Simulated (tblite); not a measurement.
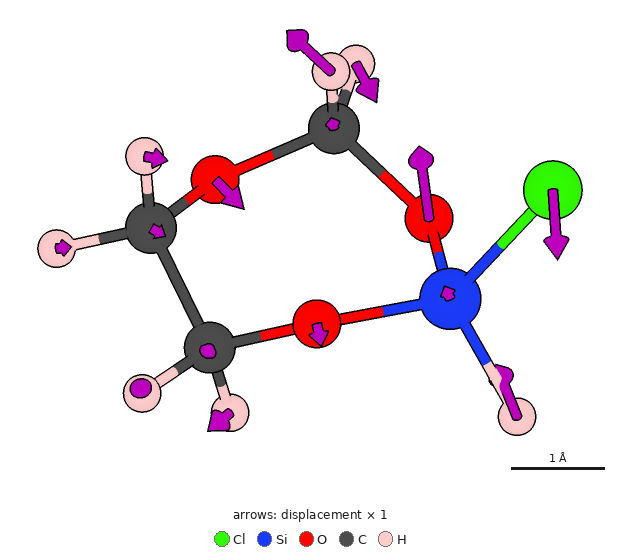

A relaxation of C3H7ClO3Si. The starting structure is drawn; purple arrows show the displacements, at their true length. The two geometries are superimposed by the best rigid fit.

Style: ball-and-stick. Shown at a tilt.

Theory: tblite 0.8.0, GFN2-xTB geometry optimisation, gas phase. 

### What happened in the run?

The atom that moves furthest after the best rigid fit is an O atom (1.18 Å). Largest moves by element: O 1.18 Å, H 0.97 Å, Cl 0.83 Å, C 0.20 Å, Si 0.17 Å. Among the contacts that change: Cl–Si 2.051 → 1.977 Å, C–O 1.432 → 1.387 Å, O–Si 1.661 → 1.623 Å, H–Si 1.482 → 1.456 Å. Among the angles between lasting bonds that change: Si–O–C 117.4° → 126.3°, O–C–H 113.1° → 107.0°, Si–O–C 118.6° → 123.6°. Among other motions, torsion angles change about C–O by about 100°, O–Si by about 90°, C–O by about 35°. Over 95 geometry steps the energy falls by 0.428 eV.

The GFN2-xTB geometry optimisation behind this (15 atoms in its input) needed 1.2 s on one thread of Arm Neoverse N1, with a peak memory of 0.18 GiB. The host was shared with other jobs, which can slow a run.
